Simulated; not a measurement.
```xyz
4
charge 1, multiplicity 1
F    -0.8552   -0.4909    1.2773
Ge   -0.0369    0.0296   -0.0678
F     1.6065   -0.1115    0.1023
H    -0.7144    0.5728   -1.3118
```

What structure does this define?

The species is F₂GeH⁺. Its SMILES string is `[F][GeH+][F]`. This geometry has C2v symmetry. All atoms lie on one plane. Coordination: 1 Ge trigonal planar.

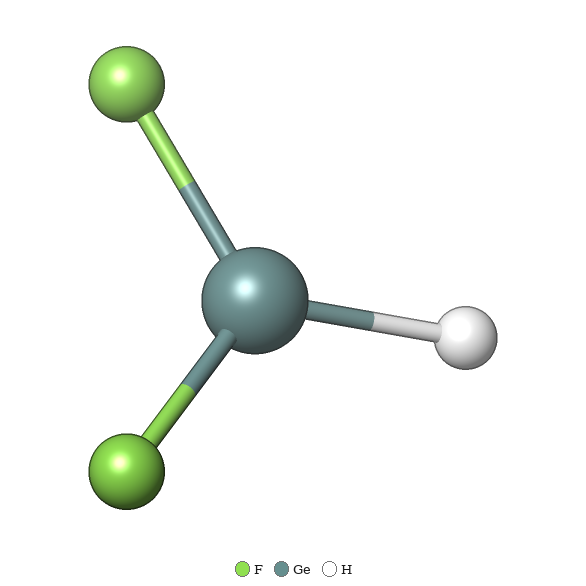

The picture comes from a calculation with the program.

The wB97M-V/def2-TZVPP run behind this (4 atoms in its input) needed 10 s (wall time) on 2 threads of AMD EPYC 7571. The host was shared, so the time is rough. The program was a development build.
